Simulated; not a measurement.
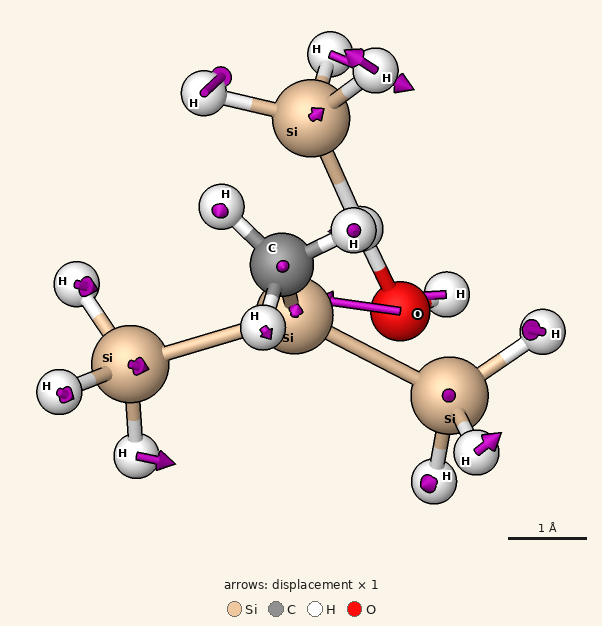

This is a constrained relaxation of CH₁₄OSi₄. The starting structure is drawn; purple arrows show the displacements, at their true length. The two geometries are superimposed by the best rigid fit.

The picture is a ball-and-stick view, seen at a tilt.

The reaction that was planned forms Si1–O7, Si2–H6 and breaks Si1–Si2, H6–O7 (atoms numbered from 1 in input order).

Theory: RKS PBE0-D4/def2-SVP.

The input:
```yaml
crystal:
  periodic: [false, false, false]
  atoms:
    - {symbol: Si, position_ang: [-0.095200, 0.164400, -0.599500]}
    - {symbol: Si, position_ang: [0.881400, 0.588400, 1.962700]}
    - {symbol: Si, position_ang: [1.753100, -0.824400, -1.633700]}
    - {symbol: Si, position_ang: [-2.159400, -0.885900, -0.244100]}
    - {symbol: C, position_ang: [-0.096500, 2.034800, -1.029700]}
    - {symbol: H, position_ang: [-0.056800, -0.815100, 1.508700]}
    - {symbol: O, position_ang: [-0.795900, -1.836300, 1.175500]}
    - {symbol: H, position_ang: [0.130700, 1.802800, 2.297100]}
    - {symbol: H, position_ang: [2.179000, 1.041900, 1.451700]}
    - {symbol: H, position_ang: [1.218800, 0.012500, 3.275800]}
    - {symbol: H, position_ang: [1.427300, -2.175500, -2.099800]}
    - {symbol: H, position_ang: [2.929000, -0.950400, -0.763900]}
    - {symbol: H, position_ang: [2.214000, -0.095200, -2.825500]}
    - {symbol: H, position_ang: [-2.915800, -0.550900, 0.965300]}
    - {symbol: H, position_ang: [-2.187900, -2.255700, -0.739900]}
    - {symbol: H, position_ang: [-3.018500, -0.191400, -1.267600]}
    - {symbol: H, position_ang: [0.866100, 2.496900, -0.830600]}
    - {symbol: H, position_ang: [-0.321100, 2.183500, -2.082600]}
    - {symbol: H, position_ang: [-0.846200, 2.575600, -0.459600]}
    - {symbol: H, position_ang: [-1.106100, -2.320000, 1.939600]}
basis:
  gaussian: {orbitals: def2-SVP}
hamiltonian: {xc: pbe0, dispersion: d4}
relax: {f_tol: 0.04, max_steps: 150, escape_saddle: false, constraints: [{distance: [0, 6]}, {distance: [1, 5]}, {distance: [0, 1]}, {distance: [5, 6]}]}
```

Launched with:
```bash
dft run in.yaml --threads 4 --pin off --events-out ev --progress --plain --max-ram 46080MiB --backend cuda --devices 0, --max-vram 37GiB
```

Question: What did the optimiser do to the structure, and how much energy did it gain?

Answer: H10 moves most after the best rigid fit: 1.25 Å. By element the largest moves are H 1.25 Å, O 1.16 Å, Si 0.32 Å, C 0.16 Å. Some distances before and after: Si4–O7 2.186 → 3.066 Å, Si1–H6 2.325 → 2.063 Å, Si4–H15 1.457 → 1.492 Å, Si1–C5 1.919 → 1.887 Å. Bond angles that change, for instance: H6–Si2–H9 129.2° → 97.7°, H6–Si2–H8 116.7° → 143.4°, Si3–Si1–Si4 125.0° → 112.4°. Over 20 accepted moves (22 points after the start) the energy falls by 59.8 kJ/mol. Largest force component left free by the constraints: 0.76 eV/Å at the start, 0.031 eV/Å at the end. The line search rejected the trial steps at points 10, 17 of the run, counted from 0. The run took about 40 s of wall time on a shared GPU.

Hardware: one NVIDIA H100 GPU, with 4 threads of AMD EPYC 7R13. The host and GPU were shared, and the program was a development build.
